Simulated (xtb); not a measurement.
# One shape, several levels: CH5OSi (SMILES C[SiH]O)

We compute a comparison of 4 runs (GFN-FF, GFN2-xTB, GFN0-xTB, GFN1-xTB) of CH5OSi. 

The results are computed with xtb 6.7.1.

1 further run of the same task is left out (set aside as unsound or not needed).

### Step 1. Starting point

CH5OSi has 8 atoms, charge 0, and is taken as a doublet. SMILES: `C[SiH]O`. Geometry: relaxed at PBE0-D4/def2-TZVP. This is one conformer, not always the lowest.

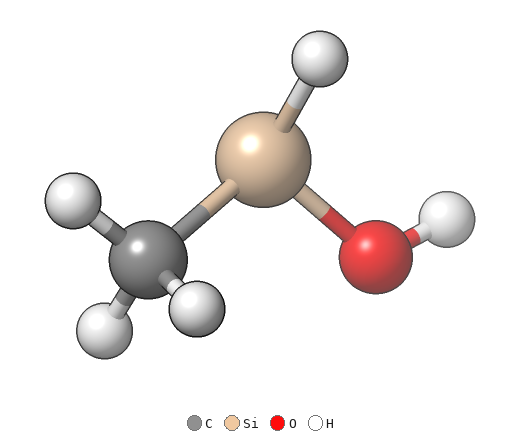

Viewed from a chosen angle; carbon grey, silicon light orange, oxygen red, hydrogen white.

### Step 2. Energy and forces at GFN-FF (run 1)

.CHRG

```
0
```

.UHF

```
1
```

coord

```
$coord
     -1.300509518967      1.704155019188     -0.187838776788  c
      1.266683421337     -0.611137428704     -0.866250455528  si
      0.380212896275     -3.313823732144      0.443329748837  o
     -3.077607966566      1.113048687405     -1.052766424029  h
     -0.802566685129      3.565913197169     -0.927666554579  h
     -1.590393506485      1.864025849331      1.853254410420  h
      3.731453205686      0.251144601963      0.244530560527  h
      1.566393984702     -4.681229555923      0.388149745998  h
$end
```

On the command line:

```sh
xtb coord --gff --grad > xtb.out 2> xtb.err
```

The log of the run:

```text
* xtb version 6.7.1
[...]
         ::                     SUMMARY                     ::
         :::::::::::::::::::::::::::::::::::::::::::::::::::::
         :: total energy              -0.946294450504 Eh    ::
         :: gradient norm              0.045032049668 Eh/a0 ::
         ::.................................................::
         :: bond energy               -0.945125212413 Eh    ::
         :: angle energy               0.019211567111 Eh    ::
         :: torsion energy             0.000009387511 Eh    ::
         :: repulsion energy           0.050272243248 Eh    ::
         :: electrostat energy        -0.067976951881 Eh    ::
         :: dispersion energy         -0.002637397631 Eh    ::
         :: HB energy                  0.000000000000 Eh    ::
         :: XB energy                  0.000000000000 Eh    ::
         :: bonded atm energy         -0.000048086450 Eh    ::
         :: external energy            0.000000000000 Eh    ::
         :: add. restraining           0.000000000000 Eh    ::
         :: total charge              -0.000000000000 e     ::
[...]
molecular dipole:
                 x           y           z       tot (Debye)
 q only:        0.339       0.390      -0.300       1.519
           -------------------------------------------------
          | TOTAL ENERGY               -0.946294450504 Eh   |
          | GRADIENT NORM               0.045032049668 Eh/α |
           -------------------------------------------------
########################################################################
[WARNING] Runtime exception occurred
-1- gfnff_setup: Could not read topology file.
########################################################################
[...]
```

Standard error:

```text
normal termination of xtb
```

Run time: 0.03 s. Hardware: 1 thread of AMD EPYC 7R43 (Zen 3), shared host.

### Step 3. Energy and forces at GFN2-xTB (run 2)

detailed.inp

```
$chrg 0
$spin 1
$end
```

geom.xyz

```xyz
8

C     -0.68820     0.90180    -0.09940
Si     0.67030    -0.32340    -0.45840
O      0.20120    -1.75360     0.23460
H     -1.62860     0.58900    -0.55710
H     -0.42470     1.88700    -0.49090
H     -0.84160     0.98640     0.98070
H      1.97460     0.13290     0.12940
H      0.82890    -2.47720     0.20540
```

On the command line:

```sh
xtb geom.xyz --input detailed.inp --grad --json --gfn 2 -P 1 > xtb.out
```

The log of the run (excerpt; [...] marks lines left out):

```text
* xtb version 6.7.1
[...]
          :  # basis functions                  23          :
[...]
          :  # electrons                        19          :
[...]
          :  Hamiltonian                  GFN2-xTB          :
[...]
          :  net charge                          0          :
          :  unpaired electrons                  1          :
[...]
   *** convergence criteria satisfied after 12 iterations ***
[...]
         ::                     SUMMARY                     ::
         :::::::::::::::::::::::::::::::::::::::::::::::::::::
         :: total energy             -10.456787444300 Eh    ::
         :: gradient norm              0.026612798414 Eh/a0 ::
         :: HOMO-LUMO gap              3.643743832944 eV    ::
         ::.................................................::
         :: SCC energy               -10.555770061337 Eh    ::
         :: -> isotropic ES            0.033345866371 Eh    ::
         :: -> anisotropic ES          0.001015534927 Eh    ::
         :: -> anisotropic XC          0.002376704866 Eh    ::
         :: -> dispersion             -0.003451660957 Eh    ::
         :: repulsion energy           0.098982617037 Eh    ::
         :: add. restraining           0.000000000000 Eh    ::
         :: total charge               0.000000000000 e     ::
         :::::::::::::::::::::::::::::::::::::::::::::::::::::
[...]
        10        1.0000           -0.2727570              -7.4221 (HOMO)
        11                         -0.1388519              -3.7784 (LUMO)
[...]
molecular dipole:
                 x           y           z       tot (Debye)
 q only:        0.540      -0.205      -0.441
   full:        0.331      -0.168      -0.003       0.942
molecular quadrupole (traceless):
[...]
          | TOTAL ENERGY              -10.456787444300 Eh   |
          | GRADIENT NORM               0.026612798414 Eh/α |
          | HOMO-LUMO GAP               3.643743832944 eV   |
           -------------------------------------------------
[...]
```

Standard error:

```text
normal termination of xtb
```

Wall time 0.042 s (1 thread of AMD EPYC 7R43 (Zen 3), shared host).

Run 3 isn't shown in full; the table further down has it.

### Step 4. Energy and forces at GFN1-xTB (run 4)

mol.xyz

```xyz
8
CH5OSi
C     -0.68820     0.90180    -0.09940
Si     0.67030    -0.32340    -0.45840
O      0.20120    -1.75360     0.23460
H     -1.62860     0.58900    -0.55710
H     -0.42470     1.88700    -0.49090
H     -0.84160     0.98640     0.98070
H      1.97460     0.13290     0.12940
H      0.82890    -2.47720     0.20540
```

On the command line:

```sh
xtb mol.xyz -c 0 -u 1 --json --grad --gfn 1 > out.txt
```

The log of the run:

```text
* xtb version 6.7.1
[...]
          :  # basis functions                  28          :
[...]
          :  # electrons                        19          :
[...]
          :  Hamiltonian                  GFN1-xTB          :
[...]
          :  net charge                          0          :
          :  unpaired electrons                  1          :
[...]
   *** convergence criteria satisfied after 9 iterations ***
[...]
         ::                     SUMMARY                     ::
         :::::::::::::::::::::::::::::::::::::::::::::::::::::
         :: total energy             -11.352954989027 Eh    ::
         :: gradient norm              0.034706503628 Eh/a0 ::
         :: HOMO-LUMO gap              3.828168301990 eV    ::
         ::.................................................::
         :: SCC energy               -11.453095416882 Eh    ::
         :: -> electrostatic           0.037324763866 Eh    ::
         :: repulsion energy           0.102064659275 Eh    ::
         :: dispersion energy         -0.001924231420 Eh    ::
         :: halogen bond corr.         0.000000000000 Eh    ::
         :: add. restraining           0.000000000000 Eh    ::
         :: total charge               0.000000000000 e     ::
         :::::::::::::::::::::::::::::::::::::::::::::::::::::
[...]
        10        1.0000           -0.3014214              -8.2021 (HOMO)
        11                         -0.1607389              -4.3739 (LUMO)
[...]
     #   Z sym  total        # sym  WBO       # sym  WBO       # sym  WBO
 ---------------------------------------------------------------------------
     1   6 C    3.957 --     2 Si   1.080     5 H    0.948     4 H    0.941
                             6 H    0.933
     2  14 Si   3.635 --     3 O    1.376     1 C    1.080     7 H    0.954
     3   8 O    2.237 --     2 Si   1.376     8 H    0.833
     4   1 H    1.010 --     1 C    0.941
     5   1 H    1.007 --     1 C    0.948
     6   1 H    0.998 --     1 C    0.933
     7   1 H    1.008 --     2 Si   0.954
     8   1 H    0.895 --     3 O    0.833
 ---------------------------------------------------------------------------
[...]
          | TOTAL ENERGY              -11.352954989027 Eh   |
          | GRADIENT NORM               0.034706503628 Eh/α |
          | HOMO-LUMO GAP               3.828168301990 eV   |
           -------------------------------------------------
[...]
```

Standard error:

```text
normal termination of xtb
```

Run time: 0.039 s. Hardware: 1 thread of AMD EPYC 7R43 (Zen 3), shared host.

### Step 5. Overview of the runs

| run | level | energy (Eh) | dipole moment (D) | dispersion energy (kJ/mol) | largest force (eV/Å) | wall time |
| --- | --- | --- | --- | --- | --- | --- |
| 1 | GFN-FF | -0.946294 | 1.52 | -6.92 | 1.483 | 0.03 s |
| 2 | GFN2-xTB | -10.456787 | 0.94 | -9.06 | 0.876 | 0.042 s |
| 3 | GFN0-xTB | -9.904892 | 1.45 | -3.73 | 1.291 | 0.043 s |
| 4 | GFN1-xTB | -11.352955 | 1.12 | -5.05 | 1.156 | 0.039 s |

### Step 6. What came out

| quantity | value |
| --- | --- |
| run 4: total energy | -11.35295 Eh |
| run 4: dipole moment | 1.12 D |
| run 4: HOMO energy (partly filled) | -8.20 eV |
| run 4: LUMO energy | -4.37 eV |
| run 4: dispersion energy | -5.05 kJ/mol |
| run 4: largest force on an atom | 1.156 eV/Å |

What this shows: The dipole moment (its size) runs from 0.94 D (GFN2-xTB) to 1.52 D (GFN-FF). Force-field and semi-empirical energies have zeros of their own, so their totals don't compare. All runs together took 0.15 s, the longest 0.043 s.
